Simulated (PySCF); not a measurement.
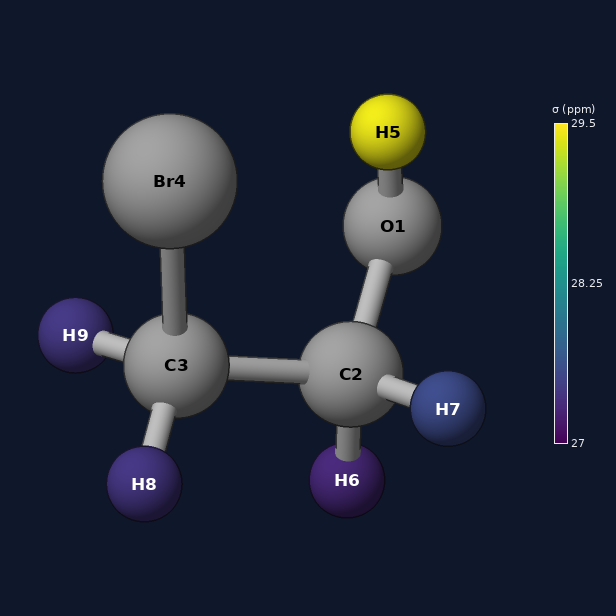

Atoms are coloured by their isotropic NMR shieldings (H only, the others grey). Computed geometry: PBE0-D3(BJ)/def2-SVP optimisation. No frequency run is at hand to confirm it as a minimum. Properties computed with GIAO PBE0/pcSseg-1 NMR shielding, non-relativistic, IEF-PCM dimethylsulfoxide (PySCF 2.14.0).

List the isotropic NMR shieldings of the H atoms.

| atom | σ (ppm) |
| --- | --- |
| H5 | 29.42 |
| H6 | 27.29 |
| H7 | 27.57 |
| H8 | 27.39 |
| H9 | 27.41 |

Run time: the PBE0/pcSseg-1 NMR shielding run behind this (9 atoms in its input) needed 12 s on one thread (processor not recorded).
